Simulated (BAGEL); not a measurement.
# UHF/6-31G(d) (density fitting with qzvpp-jkfit, spherical functions) run of CHBrF (SMILES F[CH]Br)

Aim: the electronic atomisation energy of CHBrF at UHF/6-31G* (density fitting with qzvpp-jkfit, spherical functions), from 5 runs. 

The results are computed with BAGEL 1.2.2.

9 further runs of the same task are left out: 9 set aside as unsound or not needed.

### 1 The system as given

CHBrF: 4 atoms, total charge 0, spin state doublet. SMILES: `F[CH]Br`. The coordinates come from a PBE0-D4/def2-TZVP relaxation.

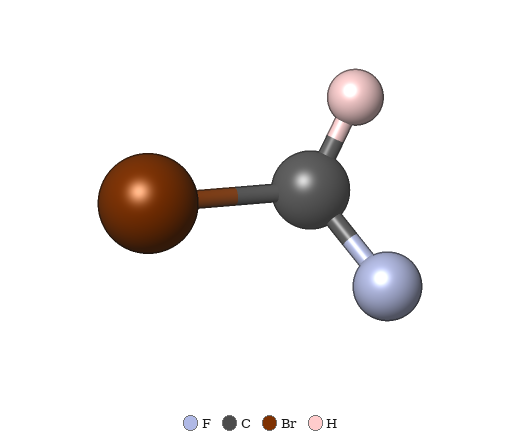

The structure, seen from a chosen angle (fluorine light blue, carbon dark grey, bromine brown, hydrogen pink).

### 2 A single-point energy at UHF/6-31G(d) (density fitting with qzvpp-jkfit, spherical functions)

Contents of calc.json:

```json
{ "bagel" : [

{
  "title" : "molecule",
  "basis" : "6-31gs.json",
  "df_basis" : "qzvpp-jkfit",
  "angstrom" : true,
  "geometry" : [
    { "atom" : "F", "xyz" : [      -0.273300,      -1.047600,       0.789100 ] },
    { "atom" : "C", "xyz" : [       0.224500,      -0.188500,      -0.084400 ] },
    { "atom" : "Br", "xyz" : [      -1.030200,       0.869300,      -0.965500 ] },
    { "atom" : "H", "xyz" : [       1.134400,       0.306500,       0.240500 ] }
  ]
},

{
  "title" : "uhf",
  "nopen" : 1
},

{
  "title" : "print",
  "file" : "orbitals.molden",
  "orbitals" : true
}

]}
```

The basis set 6-31G* is read from a file made from the Basis Set Exchange's data (not shown).

Run with:

```bash
$ BAGEL_NUM_THREADS=1 BAGEL calc.json > calc.out
```

Output:

```text
* using 1 threads per process

  ===============================================================
  ===============================================================

  *** Geometry ***

  { "atom" : "F", "xyz" : [     -0.516462,     -1.979677,      1.491183 ] },
  { "atom" : "C", "xyz" : [      0.424244,     -0.356213,     -0.159493 ] },
  { "atom" : "Br", "xyz" : [     -1.946796,      1.642739,     -1.824531 ] },
  { "atom" : "H", "xyz" : [      2.143705,      0.579201,      0.454479 ] },

  Number of auxiliary basis functions:      436

  Since a DF basis is specified, we compute 2- and 3-index integrals:
    o Being stored without compression. Storage requirement is 0.013 GB

  Number of basis functions:       62
  Number of electrons      :       51

    * METHOD: MOLECULE                             0.18

  *** Open-shell HF ***

  === Nuclear Repulsion ===
   155.4147239729

      * DIIS with orbital gradients will be used.

  === UHF iteration (6-31gs.json) ===
      0      -2709.81702305          0.03389838           0.08
      1      -2709.88484497          0.02196053           0.08
      2      -2709.90731746          0.01381344           0.08
      3      -2709.92046180          0.00136982           0.08
      4      -2709.92151520          0.00040407           0.08
      5      -2709.92167456          0.00018998           0.08
      6      -2709.92173824          0.00007616           0.08
      7      -2709.92175811          0.00003828           0.09
      8      -2709.92176589          0.00001525           0.09
      9      -2709.92176745          0.00000683           0.09
     10      -2709.92176769          0.00000313           0.09
     11      -2709.92176774          0.00000165           0.09
     12      -2709.92176775          0.00000074           0.08
     13      -2709.92176776          0.00000036           0.09
     14      -2709.92176776          0.00000016           0.08
     15      -2709.92176776          0.00000010           0.08
     16      -2709.92176776          0.00000006           0.08
     17      -2709.92176776          0.00000002           0.08
     18      -2709.92176776          0.00000001           0.08
     19      -2709.92176776          0.00000000           0.08
    * SCF iteration converged.

    * S^2 (UHF) is 0.7615

    * Permanent dipole moment:
           (   -0.508519,    -0.239116,    -0.008136) a.u.

    * METHOD: UHF                                  1.86

    * METHOD: PRINT                                0.01

  ===============================================================
```

Wall time 2.2 s (1 thread of Arm Neoverse V1, shared host).

### 3 The Br atom

Contents of hf.json:

```json
{ "bagel": [

{
  "title": "molecule",
  "basis": "6-31gs.json",
  "df_basis": "qzvpp-jkfit",
  "angstrom": "true",
  "geometry": [
    { "atom": "Br", "xyz": [       0.000000,       0.000000,       0.000000 ] }
  ]
},

{ "title": "uhf", "charge": 0, "nopen": 1 },

{ "title": "print", "file": "orbitals.molden", "orbitals": "true" }

]}
```

The basis set 6-31G* is read from a file made from the Basis Set Exchange's data (not shown).

Run with:

```bash
$ BAGEL_NUM_THREADS=1 BAGEL hf.json > hf.out
```

Output:

```text
* using 1 threads per process

  ===============================================================
  ===============================================================

  *** Geometry ***

  { "atom" : "Br", "xyz" : [      0.000000,      0.000000,      0.000000 ] },

  Number of auxiliary basis functions:      266

  Since a DF basis is specified, we compute 2- and 3-index integrals:
    o Being stored without compression. Storage requirement is 0.002 GB

  Number of basis functions:       32
  Number of electrons      :       35

    * METHOD: MOLECULE                             0.06

  *** Open-shell HF ***

  === Nuclear Repulsion ===
     0.0000000000

      * DIIS with orbital gradients will be used.

  === UHF iteration (6-31gs.json) ===
      0      -2572.07775376          0.00822403           0.01
      1      -2572.08310720          0.00259853           0.01
      2      -2572.08362700          0.00118999           0.01
      3      -2572.08368098          0.00014599           0.01
      4      -2572.08370051          0.00002909           0.01
      5      -2572.08370103          0.00000231           0.01
      6      -2572.08370105          0.00000012           0.01
      7      -2572.08370105          0.00000006           0.01
      8      -2572.08370105          0.00000002           0.01
      9      -2572.08370105          0.00000000           0.01
    * SCF iteration converged.

    * S^2 (UHF) is 0.7556

    * Permanent dipole moment:
           (    0.000000,     0.000000,     0.000000) a.u.

    * METHOD: UHF                                  0.24

    * METHOD: PRINT                                0.00

  ===============================================================
```

Run time: 0.42 s. Hardware: 1 thread of Arm Neoverse V1, shared host.

### 4 The C atom

Contents of calc.json:

```json
{ "bagel": [

{
  "title": "molecule",
  "basis": "6-31gs.json",
  "df_basis": "qzvpp-jkfit",
  "angstrom": true,
  "geometry": [
    { "atom": "C", "xyz": [       0.000000,       0.000000,       0.000000 ] }
  ]
},

{ "title": "uhf", "nopen": 2 },

{ "title": "print", "file": "orbitals.molden", "orbitals": true }

]}
```

The basis set 6-31G* is read from a file made from the Basis Set Exchange's data (not shown).

Run the same way, it converges to -37.68057 Eh (log not shown).

### 5 The F atom

Contents of input.json:

```json
{ "bagel" : [

{
  "title" : "molecule",
  "basis" : "6-31gs.json",
  "df_basis" : "qzvpp-jkfit",
  "angstrom" : true,
  "geometry" : [
    { "atom" : "F", "xyz" : [    0.000000,    0.000000,    0.000000 ] }
  ]
},
{ "title" : "uhf", "nopen" : 1 },
{ "title" : "print", "file" : "orbitals.molden", "orbitals" : true }

]}
```

The basis set 6-31G* is read from a file made from the Basis Set Exchange's data (not shown).

Run the same way, it converges to -99.36340 Eh (log not shown).

### 6 The H atom, same level

Contents of input.json:

```json
{ "bagel": [

{
  "title": "molecule",
  "basis": "6-31gs.json",
  "df_basis": "qzvpp-jkfit",
  "angstrom": true,
  "geometry": [
    { "atom": "H", "xyz": [       0.000000,       0.000000,       0.000000 ] }
  ]
},

{ "title": "uhf", "nopen": 1 },

{ "title": "print", "file": "orbitals.molden", "orbitals": true }

]}
```

The basis set 6-31G* is read from a file made from the Basis Set Exchange's data (not shown).

Run the same way, it converges to -0.49823 Eh (log not shown).

### 7 What came out

At UHF/6-31G* (density fitting with qzvpp-jkfit, spherical functions):

| quantity | value |
| --- | --- |
| molecule: total energy | -2709.92177 Eh |
| molecule: dipole moment | 1.43 D |
| molecule: ⟨S²⟩ | 0.761 |
| Br atom: total energy | -2572.08370 Eh |
| Br atom: dipole moment | 0.00 D |
| Br atom: ⟨S²⟩ | 0.756 |
| C atom: total energy | -37.68057 Eh |
| C atom: dipole moment | 0.00 D |
| C atom: ⟨S²⟩ | 2.005 |
| F atom: total energy | -99.36340 Eh |
| F atom: dipole moment | 0.00 D |
| F atom: ⟨S²⟩ | 0.753 |
| H atom: total energy | -0.49823 Eh |
| H atom: dipole moment | 0.00 D |
| H atom: ⟨S²⟩ | 0.750 |
| electronic atomisation energy | 8.051 eV |

What this shows: Taking the molecule apart into free atoms costs 8.05 eV (777 kJ/mol), before zero-point energy and without spin-orbit coupling. Hartree–Fock lacks the correlation of the bonding pairs, which as a rule makes this value much too low; in minimal bases other errors can mask that.
